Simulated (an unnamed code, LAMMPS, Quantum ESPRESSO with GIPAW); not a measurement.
# Si5Al2Ca4O11N4: predicting 17O parameters site by site

The model is a silicon aluminium oxynitride glass of 26 atoms, Si5Al2Ca4O11N4, relaxed by DFT.

```xyz
26
Lattice="7.2402 -0.0116 0.1160 -0.0116 7.0368 -0.1851 0.1160 -0.1851 6.8819" Properties=species:S:1:pos:R:3 pbc="T T T"
Si    6.6431    0.1768    3.3365
Si    1.9255    5.0465    5.7405
Si    1.2946    2.2813    2.0799
Si    2.3273    0.4149    4.0630
Si    3.5307    3.2653    3.8069
Al    6.1353    4.3046    1.9559
Al    1.6533    5.2320    2.2029
Ca    3.9795    6.8588    0.8228
Ca    0.4453    1.5567    6.0398
Ca    6.0617    4.9965    5.1014
Ca    3.5332    3.3415    0.4093
O     3.3680    4.2293    5.1789
O     2.9082    6.4115    2.7518
O     7.2382    2.9761    1.4680
O     2.1936    5.2207    0.4803
O     5.6487    0.6796    2.1554
O     0.7366    3.9680    5.4984
O     6.0996    0.2016    4.9231
O     2.1478    1.5855    0.8432
O     3.3650    1.7121    4.3839
O     5.2025    4.7833    0.5341
O     5.0353    3.6652    3.2929
N     7.1649    5.5726    2.8068
N     2.3448    3.5543    2.6367
N     0.8991    1.1951    3.3616
N     1.8812    6.6493    5.2761
```

Atoms are numbered through the whole cell, in this order.

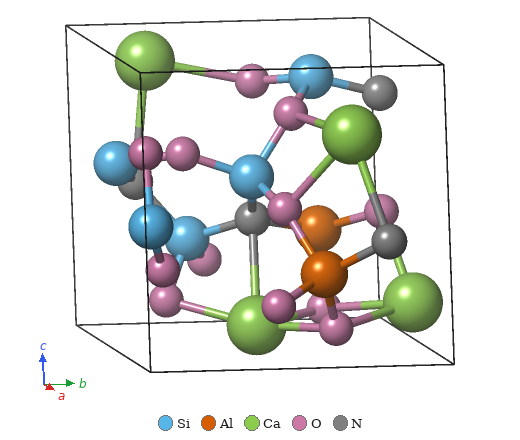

The relaxed model (silicon blue, aluminium orange, calcium green, oxygen pink, nitrogen grey). Some periodic images of atoms are drawn too.

| atom | surroundings | further | mean bond (Å) | bridge angle (°) |
| --- | --- | --- | --- | --- |
| O12 | bridging Si-O-Si | near 2 Ca | 1.718 | 127 |
| O13 | bridging Al-O-Si | near 1 Ca | 1.726 | 112 |
| O14 | bridging Al-O-Si | near 1 Ca | 1.720 | 133 |
| O15 | bridging Al-O-Si | near 2 Ca | 1.736 | 149 |
| O16 | non-bridging Si-O | near 1 Ca | 1.624 | - |
| O17 | non-bridging Si-O | near 2 Ca | 1.623 | - |
| O18 | non-bridging Si-O | near 2 Ca | 1.677 | - |
| O19 | non-bridging Si-O | near 3 Ca | 1.656 | - |
| O20 | bridging Si-O-Si | - | 1.679 | 135 |
| O21 | non-bridging Al-O | near 3 Ca | 1.767 | - |
| O22 | bridging Al-O-Si | near 1 Ca | 1.743 | 149 |

**Question.** What NMR parameters does DFT with PBE give for these sites (GIPAW shieldings, PAW field gradients)?

σ_iso holds no macroscopic shape term. C_Q is for 17O.

| atom | σ_iso (ppm) | span (ppm) | C_Q (MHz) | η_Q |
| --- | --- | --- | --- | --- |
| O12 | 140.3 | 27.0 | -4.61 | 0.58 |
| O13 | 132.6 | 95.7 | -3.24 | 0.90 |
| O14 | 155.6 | 26.4 | -3.82 | 0.77 |
| O15 | 125.1 | 68.2 | -3.73 | 0.38 |
| O16 | 63.0 | 182.6 | -3.76 | 0.35 |
| O17 | 72.7 | 112.5 | -3.76 | 0.47 |
| O18 | 44.9 | 161.7 | -3.72 | 0.34 |
| O19 | 45.2 | 139.1 | -2.74 | 0.69 |
| O20 | 160.9 | 28.6 | -5.69 | 0.34 |
| O21 | 33.9 | 133.9 | -1.87 | 0.83 |
| O22 | 156.1 | 47.1 | -4.44 | 0.47 |

Non-bridging oxygens have smaller couplings than bridging ones (mean P_Q 3.3 against 4.5 MHz), as their bonds to the modifiers are more ionic. Al-O-Si bridges have a mean P_Q of 4.1 MHz and Si-O-Si bridges 5.3 MHz, the drop that parts them in ¹⁷O MQMAS. The shares of structural units belong to this one small cell, cooled at 100 K/ps, and are not those of a real glass. Non-bridging oxygen on aluminium is rare in real glasses unless modifiers are in large excess, and a fast quench makes more of it. In tests on four oxide crystals this set-up gave field gradients 4 to 9 % above those of a second PAW code at oxygen, and 6 % below at Al in corundum. Semilocal functionals place the empty d states of Ca too low, which deshields neighbouring O and F too much. The k mesh (2×2×2, shifted) is coarse and was not converged for this cell. The reference line of 17O has a scatter of 5.0 ppm.

Simulated data, not a measurement (program: the unnamed code and Quantum ESPRESSO with GIPAW).

Wall times in the study that this comes from, which may hold more runs than are used here (PBE, Ca4Al2Si5N4O11, 26 atoms, k-mesh 2×2×2), on shared hosts:

| program | run | cutoff | hardware | wall time |
| --- | --- | --- | --- | --- |
| unnamed code | SCF and fields at the nuclei | 420 eV | 4 threads of Arm Neoverse V1 | 9.7 s |

Each time is that of one step. Some steps read the files of earlier runs, which need not all be listed here.

[Logs are printed without paths, hosts, clocks, repeated set-up lines and the standing remarks that a program may print on its own settings, such as how far it seeks lower states.]

[Hosts, paths, dates, database ids (printed as entryN), source tags and the programs' standing remarks are cut or masked in the printed files.]

[Where a shifted k mesh is named, it is that of the shielding runs; field gradients and relaxations by the unnamed code can have run on the unshifted mesh.]

[This study's Quantum ESPRESSO runs used a patched development version (8.0dev).]
